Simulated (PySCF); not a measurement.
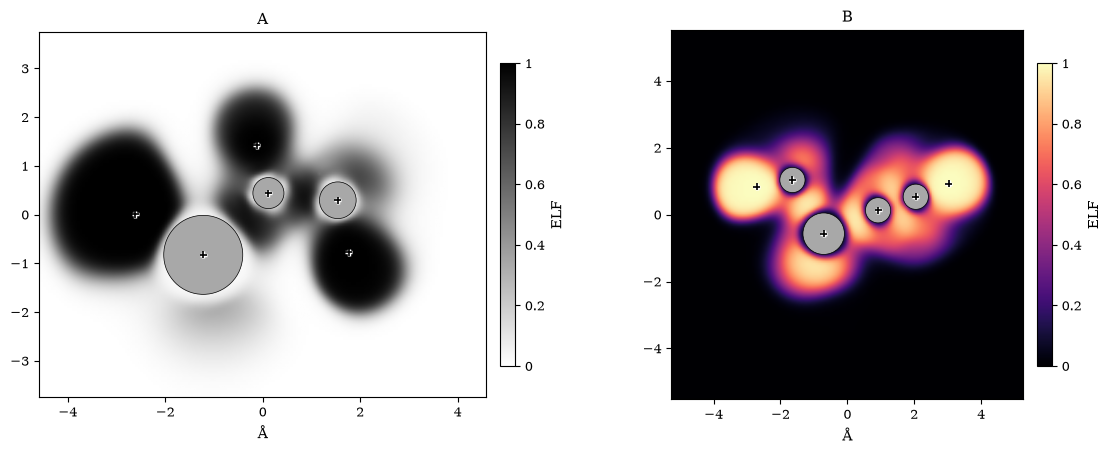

The ELF of 2 systems, each on a plane through atoms (crosses mark nuclei in the plane; grey discs cover the cores).

The calculation used PySCF, PBE0/def2-SVPD, SCF density, gas phase.

System 1: C6H11P, the plane of atoms C2, P3 and C4. Geometry: GFN2-xTB.

```xyz
18

C    -2.0178    1.9287    1.3670
C    -1.6243    0.8154    1.1406
P    -1.0442   -0.8493    0.9799
C    -2.3105   -1.4088   -0.2594
C     0.3473   -0.4932   -0.2151
C     1.5132    0.1927    0.4888
C     2.6607    0.4810   -0.4713
H    -2.3655    2.9087    1.5222
H    -2.0487   -2.4066   -0.6087
H    -3.2825   -1.4574    0.2283
H    -2.3668   -0.7276   -1.1074
H     0.6755   -1.4512   -0.6318
H    -0.0215    0.1294   -1.0364
H     1.8681   -0.4439    1.3034
H     1.1625    1.1285    0.9318
H     2.3322    1.1384   -1.2739
H     3.0302   -0.4417   -0.9142
H     3.4833    0.9632    0.0513
```

System 2: CH7AlN (SMILES C[NH][AlH3-]) (charge −1), the plane of atoms N2, Al3 and H10. Geometry: GFN2-xTB.

```xyz
10

C    -1.4684   -0.1288    0.0450
N    -0.2040    0.5507    0.0561
Al    1.5109   -0.1114   -0.0706
H    -1.2747   -1.1971   -0.0524
H    -2.1197    0.1733   -0.7976
H    -2.0543    0.0237    0.9719
H    -0.3500    1.5529    0.1487
H     1.6391   -1.0279   -1.4035
H     1.8524   -1.0214    1.2282
H     2.4775    1.1906   -0.1484
```

Which map belongs to which system?

Panel A is system 2, CH7AlN: the plane holds C, N, Al and H. C–N (1.44 Å): the ELF peaks at about 0.95 between the atoms (a covalent bond). Panel B is system 1, C6H11P: the plane holds C, P and H. C–C (1.20 Å): the ELF peaks at about 0.85 between the atoms: a multiple bond.

Cost: of two timed runs behind this (TDDFT PBE0/def2-SVPD; inputs of 10 to 18 atoms), the shorter took 8.5 s of wall time and the longer 2.4 min, on one thread of Intel Xeon at 2.6 GHz (where recorded). Some hosts were shared with other jobs, which can slow a run.
